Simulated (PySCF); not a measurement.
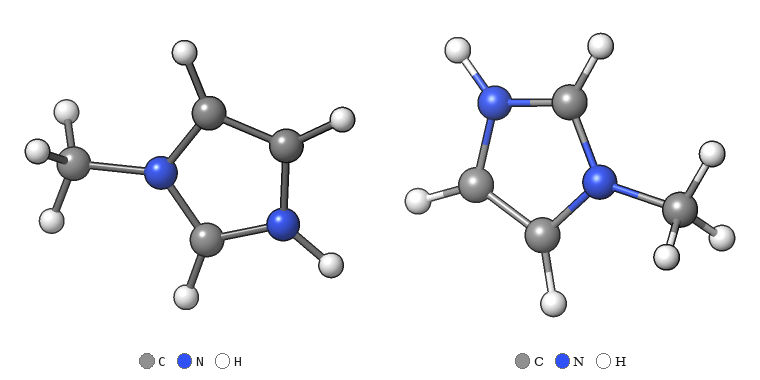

The same structure drawn twice, from different directions.

State: charge +1, singlet. The computed structure is the end point of a PBE0-D3(BJ)/def2-SVP optimisation. No frequency run is at hand to confirm it as a minimum.

> Which formula does it have?

C₄H₇N₂⁺, 13 atoms: 4 carbon, 7 hydrogen and 2 nitrogen.

> Which point group does it belong to?

Cs.

> Give a SMILES string for it.

C[n+]1cc[nH]c1

The parts below concern this one geometry. Atoms keep their numbers from picture to picture.

**Geometry**

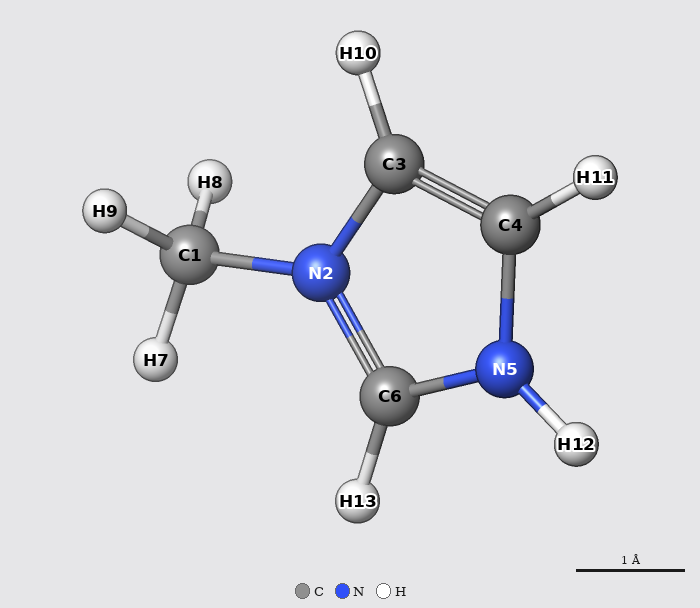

Atoms carry their numbers in the input. No frequency run is at hand to confirm it as a minimum.

Give these bond angles: C1–N2–C3, C1–N2–C6, N2–C1–H8, N2–C3–C4, N2–C3–H10, N2–C6–N5, C3–N2–C6, C3–C4–N5, C3–C4–H11, C4–C3–H10, C4–N5–H12, N5–C4–H11.

```json
{"angle": "C1–N2–C3", "degrees": "125.3"}
{"angle": "C1–N2–C6", "degrees": "125.8"}
{"angle": "N2–C1–H8", "degrees": "109.6"}
{"angle": "N2–C3–C4", "degrees": "107.2"}
{"angle": "N2–C3–H10", "degrees": "122.2"}
{"angle": "N2–C6–N5", "degrees": "108.0"}
{"angle": "C3–N2–C6", "degrees": "108.9"}
{"angle": "C3–C4–N5", "degrees": "106.3"}
{"angle": "C3–C4–H11", "degrees": "130.9"}
{"angle": "C4–C3–H10", "degrees": "130.6"}
{"angle": "C4–N5–H12", "degrees": "125.7"}
{"angle": "N5–C4–H11", "degrees": "122.8"}
```

**Polarisability**

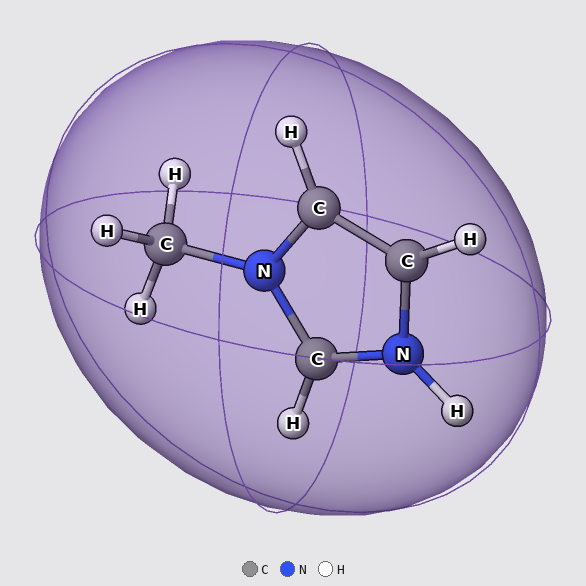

The ellipsoid shows the static dipole polarisability: its half-axes are proportional to the principal values. No frequency run is at hand to confirm it as a minimum. Computed with B3LYP/def2-SVPD in chloroform (IEF-PCM) (PySCF 2.14.0).

> How large and how anisotropic is the polarisability?

Principal values 44.2, 74.1, 82.2 bohr³; mean 66.8 bohr³ (9.90 Å³); anisotropy 34.7 bohr³, so the longest axis is 1.86 times the shortest.

**NMR shielding**

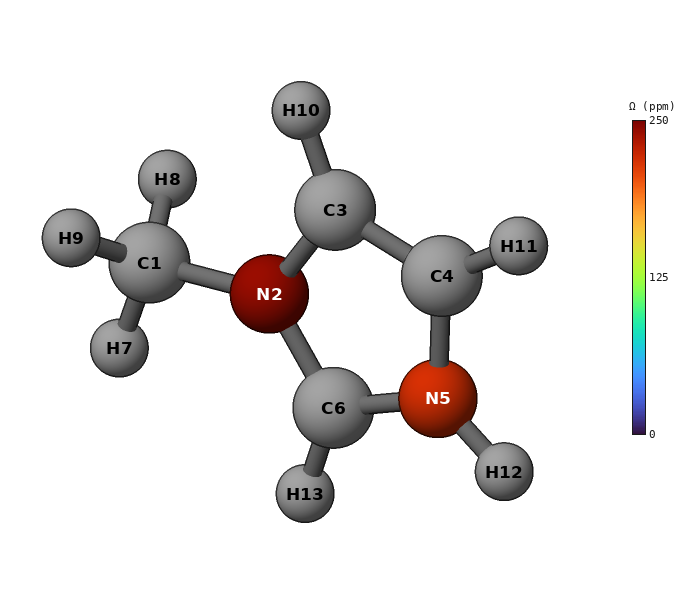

The N atoms are coloured by the span of their shielding tensor. No frequency run is at hand to confirm it as a minimum. Method: GIAO PBE0/pcSseg-1 NMR shielding, non-relativistic, IEF-PCM chloroform (PySCF 2.14.0). Principal shieldings σ11 ≤ σ22 ≤ σ33, span Ω = σ33 − σ11, skew κ = 3(σiso − σ22)/Ω.

Give the shielding tensors of the N atoms.

```tsv
atom	σ11	σ22	σ33	σiso	Ω	κ
N2	−58.2	40.6	183.3	55.2	241.4	0.18
N5	−33.5	63.2	186.1	71.9	219.6	0.12
```

Shieldings and span in ppm.

**Levels of theory compared**

No frequency run is at hand to confirm it as a minimum. Program: PySCF 2.14.0.

Tabulate HOMO energy (eV), HOMO–LUMO gap (eV) at these levels: B3LYP/def2-SVPD; B3LYP/def2-SVPD in acetonitrile (IEF-PCM); B3LYP/def2-SVPD in chloroform (IEF-PCM); BHandHLYP/aug-pcX-1 (pcseg-1 on H); PBE0/pcSseg-1 in acetonitrile (IEF-PCM); PBE0/pcSseg-1 in chloroform (IEF-PCM).

```json
{"level": "B3LYP/def2-SVPD", "HOMO energy (eV)": "−12.37", "HOMO–LUMO gap (eV)": "6.72"}
{"level": "B3LYP/def2-SVPD in acetonitrile (IEF-PCM)", "HOMO energy (eV)": "−7.85", "HOMO–LUMO gap (eV)": "6.81"}
{"level": "B3LYP/def2-SVPD in chloroform (IEF-PCM)", "HOMO energy (eV)": "−8.69", "HOMO–LUMO gap (eV)": "6.78"}
{"level": "BHandHLYP/aug-pcX-1 (pcseg-1 on H)", "HOMO energy (eV)": "−13.40", "HOMO–LUMO gap (eV)": "9.07"}
{"level": "PBE0/pcSseg-1 in acetonitrile (IEF-PCM)", "HOMO energy (eV)": "−8.12", "HOMO–LUMO gap (eV)": "7.35"}
{"level": "PBE0/pcSseg-1 in chloroform (IEF-PCM)", "HOMO energy (eV)": "−8.94", "HOMO–LUMO gap (eV)": "7.32"}
```

Run times: 7 timed runs behind this (inputs of 13 atoms) took 27 to 87 s of wall time each (median 44 s), on one thread (processor not recorded). For example: PBE0/pcSseg-1 NMR shielding (2 runs), 27 to 31 s each; TDDFT B3LYP/def2-SVPD (3 runs), 41 to 47 s each; PBE0-D3(BJ)/def2-SVP geometry optimisation, 87 s. This isn't a like-for-like benchmark.
